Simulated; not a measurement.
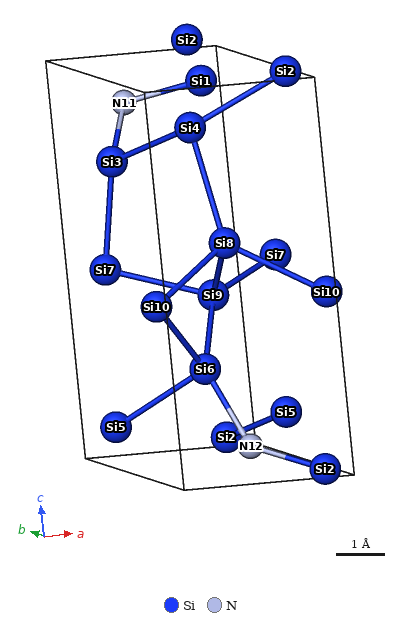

Figure 1. The input geometry (ball-and-stick view of the cell of the calculation, seen slightly off an axis; atoms are numbered from 1 in the order of the input). An atom can appear more than once, as a periodic image.

Run report: Si5N, single-point calculation

- system: Si5N (P1, 12 atoms in the cell)
- method: DFT PBE, scalar-relativistic, plane waves, PAW, spin-polarised

The structure was made by a generator, so it may or may not be a known phase. Figures and captions count atoms from 1; the log counts them from 0 in places.

What the program printed
```
Engine: dft, x86_64-unknown-linux-gnu
Pseudopotentials: kind: paw
Pseudopotential: Si, paw, valence charge 4, recommended cutoff 420 eV (normal), Si.paw
Pseudopotential: N, paw, valence charge 5, recommended cutoff 420 eV (normal), N.paw
Functional definition: PBE
  parameter kappa = 0.804
  parameter beta = 0.06672455060314922
  exchange = pbe_x(kappa = kappa, mu = beta*pi^2/3)
  correlation = pbe_c(beta = beta)
Crystal: 12 atoms, lattice volume = 209.460 Å³
Basis set: ecut = 420 eV, 4095 PW (Γ), exchange–correlation on 54×90×120 points (8 copies of the dense FFT grid, shifted against one another)
Bands: 38, of which v1, the nominal top of the filled ones, is band 25 counted from 1 (24 counted from 0)
Symmetry: 1 space group operations
Space group: P1 (ITA 1), of the structure as read, at distance tolerance 5.9e-5 Å
Magnetic group: BNS 1.1 (UNI 1), of the structure as read, at distance tolerance 5.9e-5 Å
k-points: 20 of 32 (time reversal used)
Non-local potential: Si, projectors of the file, l = 0: 2, l = 1: 2, l = 2: 2
Non-local potential: N, projectors of the file, l = 0: 2, l = 1: 2, l = 2: 1
PAW form: soft (Blöchl's): semilocal exchange-correlation on the pseudo side does not see the compensation charge
PAW one-centre angular grid: Si, 110 points (default); XC on 64 Gauss nodes
PAW one-centre angular grid: N, 110 points (default); XC on 64 Gauss nodes
Initial density: superposition of atomic densities (chi_scale 0.1, normalization cell, long waves kept (reshape's long-wave potential 0.68 eV rms))
Starting moments: Σ|m| = 2 μB on 2 of 12 sites
Initial wavefunctions: pseudopotential atomic-orbital guess
Functional: x = pbe(κ = 0.804, μ = 0.2195149727645171), c = pbe(β = 0.06672455060314922)
SCF iter   1: F=—  HF=-7125.123878 eV  |F-HF|=—  |Δ(HF+E_count)|=         —  Δρ=3.78e-2 (↑2.65e-2 ↓3.78e-2)  dr2=1.15e1  dr2_m=6.95e-1  M=0.105 μB ∫|m|=0.582 μB  β_m=0.30  ethr=3.10e-3  ⟨swp⟩=7.7  Hψ=8219  notcnv=0  defer=4
preconditioner: auto → Kerker (q_TF=auto, 2.149 Å⁻¹)  [metal: Δε(μ)=0.015 eV  Ē_g=9.033 eV  σ=0.100 eV  W_gap=0.08  n_scr=36 (ndim 8)  ℏωp=18.1 eV  f_vac=0.000  D(μ)=2.27/eV (n_scr^D=6)]
spin=Collinear: Kerker preconditioning applied to the charge; magnetization (m = ρ↑ − ρ↓) channel mixes plain (no charge-response kernel on spin).
SCF iter   2: F=—  HF=-7124.218560 eV  |F-HF|=—  |Δ(HF+E_count)|=   9.05e-1  Δρ=2.55e-2 (↑2.17e-2 ↓2.55e-2)  dr2=6.72e0  dr2_m=3.97e-1  M=0.071 μB ∫|m|=0.473 μB  β_m=0.30  ethr=3.10e-3  ⟨swp⟩=2.6  Hψ=2906  notcnv=0  defer=188
SCF iter   3: F=—  HF=-7123.134899 eV  |F-HF|=—  |Δ(HF+E_count)|=    1.08e0  Δρ=1.62e-2 (↑1.62e-2 ↓9.62e-3)  dr2=1.34e0  dr2_m=2.30e-1  M=0.069 μB ∫|m|=0.376 μB  β_m=0.30  ethr=3.10e-3  ⟨swp⟩=3.0  Hψ=2941  notcnv=0  defer=189
SCF iter   4: F=—  HF=-7122.968735 eV  |F-HF|=—  |Δ(HF+E_count)|=   1.66e-1  Δρ=9.38e-3 (↑8.51e-3 ↓9.38e-3)  dr2=1.13e-1  dr2_m=1.37e-1  M=0.059 μB ∫|m|=0.289 μB  β_m=0.30  ethr=2.69e-3  ⟨swp⟩=2.6  Hψ=2233  notcnv=0  defer=243
SCF iter   5: F=—  HF=-7123.002698 eV  |F-HF|=—  |Δ(HF+E_count)|=   3.40e-2  Δρ=7.31e-3 (↑6.51e-3 ↓7.31e-3)  dr2=6.63e-2  dr2_m=8.12e-2  M=0.045 μB ∫|m|=0.233 μB  β_m=0.30  ethr=2.26e-4  ⟨swp⟩=1.3  Hψ=1351  notcnv=0  defer=246
SCF iter   6: F=—  HF=-7123.028949 eV  |F-HF|=—  |Δ(HF+E_count)|=   2.63e-2  Δρ=5.09e-3 (↑5.06e-3 ↓5.09e-3)  dr2=4.53e-3  dr2_m=4.87e-2  M=0.033 μB ∫|m|=0.186 μB  β_m=0.30  ethr=1.33e-4  ⟨swp⟩=3.0  Hψ=2302  notcnv=0  defer=246
SCF iter   7: F=—  HF=-7123.041407 eV  |F-HF|=—  |Δ(HF+E_count)|=   1.25e-2  Δρ=3.93e-3 (↑3.93e-3 ↓3.92e-3)  dr2=1.93e-3  dr2_m=2.92e-2  M=0.026 μB ∫|m|=0.150 μB  β_m=0.30  ethr=9.06e-6  ⟨swp⟩=2.0  Hψ=2118  notcnv=0  defer=246
SCF iter   8: F=—  HF=-7123.049855 eV  |F-HF|=—  |Δ(HF+E_count)|=   8.45e-3  Δρ=3.07e-3 (↑3.07e-3 ↓3.00e-3)  dr2=2.30e-4  dr2_m=1.76e-2  M=0.020 μB ∫|m|=0.121 μB  β_m=0.30  ethr=3.85e-6  ⟨swp⟩=2.0  Hψ=2278  notcnv=0  defer=246
Mixer restart at iter 8: flushing history
spin-set hold released at iteration 8 (site moments contracting): the magnetisation degrees of freedom join the quasi-Newton model from the next iteration; the mixer history was flushed
SCF iter   9: F=—  HF=-7123.054444 eV  |F-HF|=—  |Δ(HF+E_count)|=   4.59e-3  Δρ=2.38e-3 (↑2.38e-3 ↓2.35e-3)  dr2=1.46e-4  dr2_m=1.07e-2  M=0.016 μB ∫|m|=0.098 μB  β_m=0.61  ethr=4.60e-7  ⟨swp⟩=2.0  Hψ=2279  notcnv=0  defer=246
SCF iter  10: F=—  HF=-7123.061643 eV  |F-HF|=—  |Δ(HF+E_count)|=   7.20e-3  Δρ=2.56e-4 (↑2.56e-4 ↓1.68e-4)  dr2=3.56e-5  dr2_m=8.47e-5  M=0.001 μB ∫|m|=0.015 μB  β_m=0.75  ethr=2.92e-7  ⟨swp⟩=3.0  Hψ=3279  notcnv=0  defer=246
SCF iter  11: F=—  HF=-7123.061740 eV  |F-HF|=—  |Δ(HF+E_count)|=   9.72e-5  Δρ=7.12e-5 (↑4.05e-5 ↓7.12e-5)  dr2=1.35e-5  dr2_m=4.22e-6  M=0.000 μB ∫|m|=0.004 μB  β_m=0.79  ethr=7.12e-8  ⟨swp⟩=2.0  Hψ=2540  notcnv=0  defer=246
SCF iter  12: F=—  HF=-7123.061750 eV  |F-HF|=—  |Δ(HF+E_count)|=   9.56e-6  Δρ=2.75e-5 (↑2.75e-5 ↓1.65e-5)  dr2=4.68e-6  dr2_m=3.83e-7  M=0.000 μB ∫|m|=0.002 μB  β_m=0.82  ethr=2.71e-8  ⟨swp⟩=2.1  Hψ=2127  notcnv=0  defer=246
SCF iter  13: F=—  HF=-7123.061752 eV  |F-HF|=—  |Δ(HF+E_count)|=   1.70e-6  Δρ=6.37e-6 (↑6.23e-6 ↓6.37e-6)  dr2=9.23e-7  dr2_m=1.44e-8  M=0.000 μB ∫|m|=0.000 μB  β_m=0.91  ethr=9.36e-9  ⟨swp⟩=2.5  Hψ=2225  notcnv=0  defer=246
SCF iter  14: F=—  HF=-7123.061752 eV  |F-HF|=—  |Δ(HF+E_count)|=   5.69e-7  Δρ=4.14e-6 (↑4.08e-6 ↓4.14e-6)  dr2=1.74e-7  dr2_m=1.65e-9  M=-0.000 μB ∫|m|=0.000 μB  β_m=0.77  ethr=1.85e-9  ⟨swp⟩=2.0  Hψ=2152  notcnv=0  defer=246
iter 15 did not close the SCF: its close was put off for a magnetic moment that had not settled (scf_convergence_deferred on its scf_iter line)
SCF iter  15: F=-7123.061752 eV  HF=-7123.061752 eV  |F-HF|=1.46e-9  |Δ(HF+E_count)|=   6.92e-9  Δρ=1.19e-6 (↑1.13e-6 ↓1.19e-6)  dr2=6.43e-9  dr2_m=1.76e-9  M=-0.000 μB ∫|m|=0.000 μB  β_m=0.83  ethr=2.00e-10  ⟨swp⟩=13.3  Hψ=8337  notcnv=0
iter 16 did not close the SCF: its close was put off for a magnetic moment that had not settled (scf_convergence_deferred on its scf_iter line)
SCF iter  16: F=-7123.061752 eV  HF=-7123.061752 eV  |F-HF|=4.52e-10  |Δ(HF+E_count)|=   6.06e-9  Δρ=3.49e-7 (↑3.49e-7 ↓3.16e-7)  dr2=4.68e-10  dr2_m=1.78e-10  M=-0.000 μB ∫|m|=0.000 μB  β_m=0.92  ethr=1.29e-11  ⟨swp⟩=1.2  Hψ=3939  notcnv=0
SCF iter  17: F=-7123.061752 eV  HF=-7123.061752 eV  |F-HF|=9.09e-13  |Δ(HF+E_count)|=  8.24e-10  Δρ=6.62e-8 (↑6.24e-8 ↓6.62e-8)  dr2=8.45e-11  dr2_m=3.70e-12  M=-0.000 μB ∫|m|=0.000 μB  ethr=1.00e-12  ⟨swp⟩=1.0  Hψ=3953  notcnv=0
WARN: the starting moments were not kept: the SCF closed with an absolute magnetisation of 6.6e-6 μB, where they sum to 2 μB in size (2 sites). That is at most 0.1 of that sum. Measured as dr2_m measures the in/out step, that magnetisation stands 1.4e-12 eV from none, at or under the dr2_threshold of 1.0e-7 eV: it is no larger than a step whose dr2_m would equal this threshold. The system may hold no moment; this SCF shows only that its start led to no more than that. To try another start: raise the starting moments (crystal.atoms[].spin, magnetization.per_species, magnetization.initial_magnetization, or on a non-collinear deck that types none of these the spinor_matrix: blocks that start its atoms; where the total moment is fixed, keep their sum and leave initial_magnetization as it is; typed ones take the place of any that the run laid by itself, positive ones on a crystal's lanthanoids without a Hubbard term where scf.initial_density.shell_occupations: [] is typed) or, if the notice of its spin-set hold's release reads "site moments contracting" or "site moments show no strong build", lengthen the hold (scf.mixing.spin_hold: { on: { confirm: 4 } }). Each may lead to a state that holds a moment. A second SCF, from the converged charge density, with the starting moments and any scf.initial_density.shell_occupations laid on it anew, would have followed, and was not run: the deck does not ask for one (magnetization.retry_lost_moments is false, the default). To let it run, set magnetization.retry_lost_moments: true and run the deck again, where that key's refused combinations let it; where memory then withholds it, that run's warning says so.
SCF 1 converged in 17 iterations: F = -7123.061752 eV  dr2 = 8.45e-11
  greatest PAW one-centre occupation: 0.803 electrons in one spin orbital (limit 2), on the N atom at site 11 (counted from 0), in its partial waves of l = 0
```

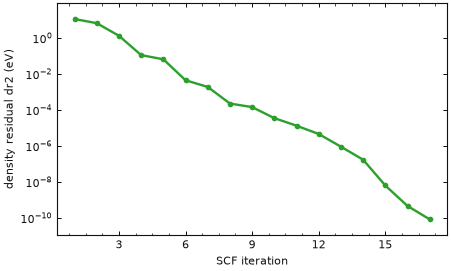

Figure 2. Convergence of the self-consistent field: density residual dr2 against the SCF iteration. The residual falls at every step.

```
SCF converged after 17 iterations
Magnetization: -0.0000 μB (25.0000 up, 25.0000 down)
Absolute magnetization: 0.0000 μB (∫|ρ↑−ρ↓|, with the PAW one-centre terms)
Spin contamination: 0.0000 ħ² per cell (⟨S²⟩ above its minimum at these occupations)
Per-site moments (μB) at R_I (Å): [(-1.7098277401659028e-8, 0.7079156135779604), (-1.0078448397123086e-7, 0.7675531791337775), (-4.722640145456131e-8, 0.744288196710967), (9.960714830281206e-8, 0.8357660392937263), (-5.467125804580747e-8, 0.7757364429440026), (1.747021827661251e-7, 0.8051389718309725), (8.26894505677353e-8, 0.9690346746546918), (-3.483999606248629e-8, 0.9898142728562112), (-4.2548032391191655e-7, 0.9716692962793444), (-3.5827728450691443e-7, 0.9726941827367196), (2.2596841013216883e-7, 0.7079156135779604), (-1.8086266709796318e-8, 0.7537318209965381)]
Free energy (F): -7123.061752 eV
Harris-Foulkes:  -7123.061752 eV  (|F-HF|=9.09e-13)
Internal energy: -7123.048363 eV  (E = F + TS)
E sigma→0 (E₀):  -7123.055058 eV
Entropy (-TS):   -0.013389 eV (-1.116 meV/atom)
Fermi energy:    6.988611 eV
--- Per-component energies (eV) ---
  E_band       = 35.513272
  E_kinetic    = 669.302714
  E_local      = -1116.908537  (includes V_loc(G=0)·N_el)
  E_nonlocal   = 347.274659
  E_hartree    = 409.053466
  E_xc         = -672.946434
  E_vxc        = -621.376066  (∫ρ·V_xc dr)
  E_paw        = -5380.049327  (= ΣΔE_a)
  E_vpaw       = -60.886631  (= ΣTr[D̂ρ^β])
  E_aug_tail   = 0.000255  (compensation charges beyond the density's cutoff)
  E_ewald      = -1378.775158
  E_smearing   = -0.013389  (= −TS)
  E_closure    = -0.000000  (closes the sum)
  Σ components = -7123.061752   (vs F -7123.061752, Δ=0.00e0)
--- Forces (eV/Å), atoms counted from 1 ---
  atom   1  Si     0.13640449    -0.08469470    -0.05800781
  atom   2  Si     0.07706454     0.07144673    -0.09620793
  atom   3  Si     0.10199013    -0.09082453     0.23447904
  atom   4  Si    -0.11295001    -0.00267411    -0.57387739
  atom   5  Si    -0.27442067    -0.26358193     0.06942815
  atom   6  Si    -0.06503382    -0.07731169    -0.37845729
  atom   7  Si     0.13715617     0.04029982    -0.14067165
  atom   8  Si     0.03510651     0.06444679    -0.07610587
  atom   9  Si    -0.08817701    -0.07079635    -0.04131398
  atom  10  Si     0.10641445    -0.18997037     0.13422076
  atom  11  N      0.05345370     0.18477864     0.04666315
  atom  12  N     -0.10700861     0.41888076     0.87985406
  max |Σ_I F_I| component: 3.23e-6 eV/Å
--- Stress (GPa, compression-positive) ---
        0.725042       0.237093       0.954570
        0.237094       0.318949      -0.390170
        0.954571      -0.390171      -0.840092
  P = ⅓ Tr σ = 0.0680 GPa (0.680 kbar)
--- Band table (eV; the first three rows and the last of 40) ---
  k-point 0 ↑: bands = ["-10.7532", "-9.4898", "-4.8893", "-3.9252", "-3.0136", "-2.1167", "-1.5978", "-0.6438", "-0.1548", "0.3473", "0.5580", "1.1870", "2.2422", "2.4934", "2.8363", "3.0115", "3.3044", "3.9376", "4.2415", "4.7125", "4.7220", "5.4636", "5.9231", "6.7311", "6.8911", "7.5009", "7.5992", "8.4120", "8.7589", "8.9442", "9.2345", "9.5474", "9.6991", "10.2741", "10.3636", "10.3904", "10.9437", "11.5859"]
  k-point 1 ↑: bands = ["-10.7514", "-9.4908", "-5.1038", "-3.5275", "-2.6902", "-2.3084", "-1.7745", "-0.6882", "-0.6112", "-0.0556", "1.0099", "1.5461", "1.8430", "2.3976", "2.8104", "2.9879", "3.5035", "4.2952", "4.4195", "4.9224", "5.1144", "5.8246", "5.8899", "6.4672", "6.7854", "7.2189", "7.8103", "7.8142", "8.3500", "8.8848", "8.9603", "9.4251", "9.6268", "9.9880", "10.3519", "10.7221", "10.8870", "10.9714"]
  k-point 2 ↑: bands = ["-10.7225", "-9.5385", "-4.7739", "-4.0869", "-2.9399", "-2.3439", "-1.5637", "-0.5323", "0.0163", "0.3778", "0.8979", "1.0340", "1.9763", "2.3991", "2.8137", "3.0920", "3.6028", "3.9713", "4.3098", "4.5913", "5.0197", "5.2763", "5.7868", "5.9995", "6.9326", "7.2105", "7.9432", "8.3577", "8.5092", "8.8953", "9.1461", "9.6809", "9.8865", "10.1160", "10.3499", "10.8574", "11.2089", "11.4123"]
  k-point 19 ↓: bands = ["-10.4012", "-9.4006", "-3.8463", "-3.3400", "-2.9938", "-2.2261", "-1.9789", "-1.5258", "-0.6358", "-0.0806", "0.1478", "0.3635", "1.6470", "2.0072", "2.5415", "2.7177", "2.9816", "3.3119", "3.9886", "4.3345", "4.5643", "5.2413", "5.5661", "5.8971", "6.2079", "6.7417", "7.2550", "8.5200", "8.6221", "8.7724", "9.2671", "9.6462", "9.9206", "10.4493", "10.8395", "11.1759", "11.6814", "12.5033"]
--- Löwdin populations: 12 sites ---
  site symbol       q [e]    m [muB]
     0     Si      3.2779    -0.0000
     1     Si      3.6237    -0.0000
     2     Si      3.6350    -0.0000
     3     Si      3.7776     0.0000
     4     Si      3.7295    -0.0000
     5     Si      3.6638     0.0000
     6     Si      3.9536     0.0000
     7     Si      3.9372    -0.0000
     8     Si      4.0415    -0.0000
     9     Si      4.0118    -0.0000
    10      N      5.8335     0.0000
    11      N      5.7979    -0.0000
  spilling = 0.014336 (of n_electrons = 50.000000)
```

File populations.tsv
```
# site	symbol	l	j	q_up	q_dn
# orbitals = lowdin
# n_electrons = 50.000000
# spilling = 0.014336
0	Si	0_3S	-	0.523330	0.523330
0	Si	1_3P	-	1.115639	1.115639
1	Si	0_3S	-	0.601787	0.601787
1	Si	1_3P	-	1.210084	1.210084
2	Si	0_3S	-	0.593851	0.593851
2	Si	1_3P	-	1.223634	1.223634
3	Si	0_3S	-	0.609613	0.609612
3	Si	1_3P	-	1.279195	1.279195
4	Si	0_3S	-	0.608797	0.608797
4	Si	1_3P	-	1.255959	1.255959
5	Si	0_3S	-	0.634128	0.634128
5	Si	1_3P	-	1.197786	1.197786
6	Si	0_3S	-	0.613962	0.613962
6	Si	1_3P	-	1.362847	1.362847
7	Si	0_3S	-	0.696884	0.696884
7	Si	1_3P	-	1.271730	1.271730
8	Si	0_3S	-	0.647637	0.647637
8	Si	1_3P	-	1.373127	1.373128
9	Si	0_3S	-	0.633718	0.633718
9	Si	1_3P	-	1.372176	1.372177
10	N	0_2S	-	0.737707	0.737707
10	N	1_2P	-	2.179033	2.179033
11	N	0_2S	-	0.762241	0.762241
11	N	1_2P	-	2.136724	2.136724
```

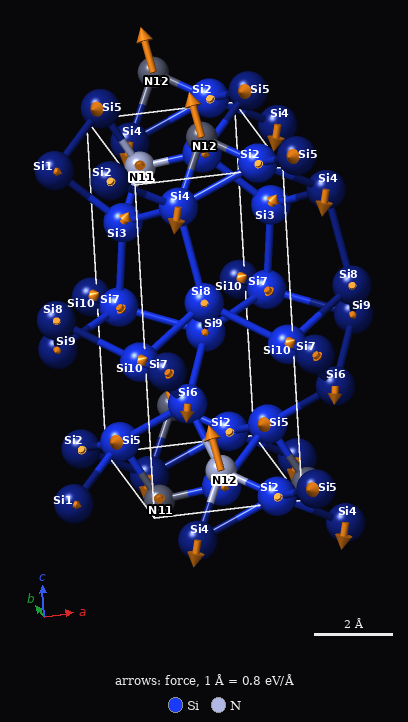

Figure 3. Forces on the atoms as orange arrows (ball-and-stick view of the cell of the calculation, seen slightly off an axis; neighbours outside the cell are drawn fainter; atoms are numbered from 1 in the order of the input). The largest act on N12 (0.98 eV/Å); Si4 (0.58 eV/Å); Si5, Si6 (0.39 eV/Å). The geometry is not a stationary point of this energy.

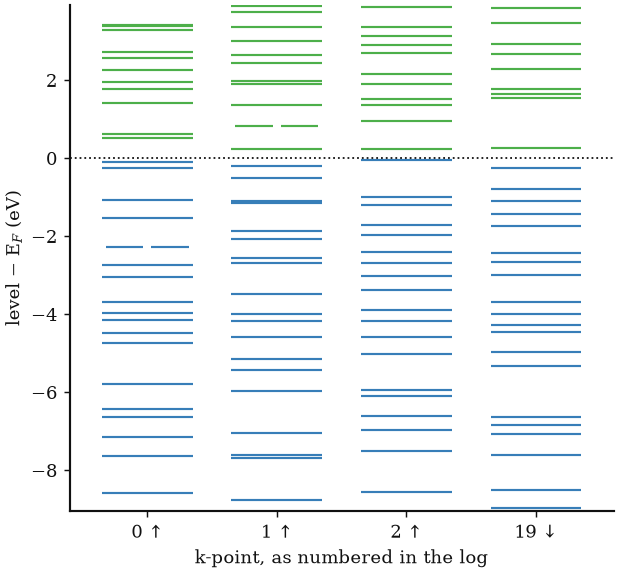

Figure 4. Kohn–Sham levels near the Fermi level (dotted) at the few k-points that the log prints; levels within 0.02 eV of each other stand side by side. The system is metallic on the full mesh.

The run was set up as follows.

Input
```yaml
crystal:
  lattice:
    - [4.0094234199, 0.0, 0.0]
    - [0.7581600469, 6.3663233408, 0.0]
    - [0.5749225346, 2.5343042407, 8.2059937892]
  atoms:
    - { symbol: Si, position: [0.6120081683, 0.4936625398, 0.9671274759] }
    - { symbol: Si, position: [0.8326428534, 0.9964047692, 0.0219754192] }
    - { symbol: Si, position: [0.0613326615, 0.5213729753, 0.7823593555] }
    - { symbol: Si, position: [0.3252882919, 0.14201474, 0.8879848822] }
    - { symbol: Si, position: [0.9816042683, 0.6136593147, 0.1104480126] }
    - { symbol: Si, position: [0.3540085208, 0.2886863929, 0.2681244384] }
    - { symbol: Si, position: [0.047949722, 0.6794728539, 0.4984753217] }
    - { symbol: Si, position: [0.4653787693, 0.1547049021, 0.5912978156] }
    - { symbol: Si, position: [0.5733884763, 0.5203419061, 0.4273276773] }
    - { symbol: Si, position: [0.9808211851, 0.062485098, 0.4570637743] }
    - { symbol: "N", position: [0.235727981, 0.6496530989, 0.9141978537], spin: 1.0 }
    - { symbol: "N", position: [0.5298491023, 0.2108747427, 0.0736179736], spin: 1.0 }
basis:
  ecutwfc: 420
kpoints:
  mp_grid: { grid: [4, 4, 2] }
hamiltonian:
  xc: pbe
scf:
  occupations: { method: gaussian, width: 0.1 }
  lower_state_search: "off"
output:
  forces: true
  stress: true
  eigenvalues: true
  populations: true
magnetization:
  spin_polarized: true
```

Run as:
```bash
dft run input.yaml --threads 1 --pin off --max-ram 2560MiB --backend cpu --events-out ev --progress --plain --runs-dir out
```

Results in brief

| quantity | value |
| --- | --- |
| outcome | converged |
| space group (tolerance 0.01 Å) | P1 (1) |
| electrons treated | 50 |
| free energy | −7123.0618 eV |
| Fermi energy | 6.989 eV |
| gap on the k-point mesh | none (metallic) |
| net moment of the cell | 0.00 μB |
| integrated absolute moment | 0.00 μB |
| pressure | 0.07 GPa |
| largest force (length of the vector) | 0.980 eV/Å |
| hardware | 1 thread of Intel Xeon @ 2.70GHz, 189 GiB of memory available, shared host |
| wall time | 61 s |
| peak memory | 0.54 GiB |

Warnings of the run: some starting moments were not kept.
